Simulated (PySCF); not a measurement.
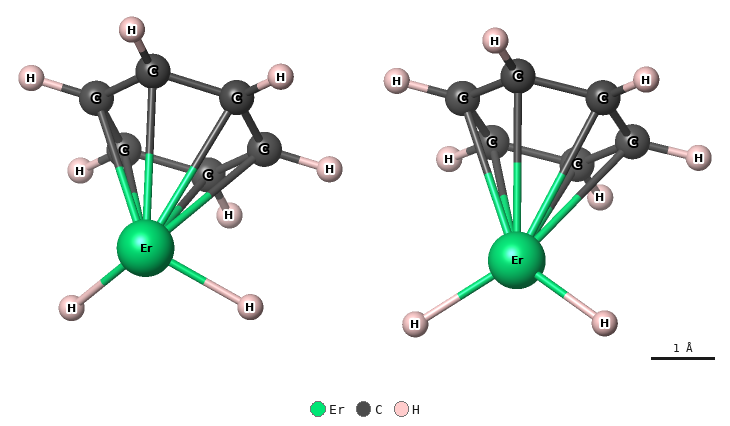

Two geometries of C$_{6}$H$_{8}$Er (charge +1), drawn at one scale. One is the start of a relaxation, the other its converged end. A ball-and-stick model, seen at a tilt.

Theory: RKS B3LYP, Er lcecp-1-SVP with ECP57, C def2-SVP, H def2-SVP; non-relativistic Hamiltonian with scalar-relativistic core potentials; density fitting (PySCF). Settings: symmetry kept (Cs).

Which geometry has the lower energy?

Answer. The left one is the relaxed one. The start is a saddle point found before, displaced along its imaginary mode. The largest moves after the best rigid fit, 0.72 Å, are those of H atoms. By element the largest moves are H 0.72 Å, Er 0.32 Å, C 0.24 Å. Among the contacts that change: C–Er 2.955 → 2.844 Å, C–Er 2.948 → 2.860 Å, Er–H 1.957 → 1.928 Å. After 14 geometry steps the energy has fallen by 0.186 eV. Largest force component: 0.21 eV/Å at the start, 0.0062 eV/Å at the end. The run took 95 s on 4 threads of Arm Neoverse V1, with other jobs on the host, peak memory 3.3 GiB.
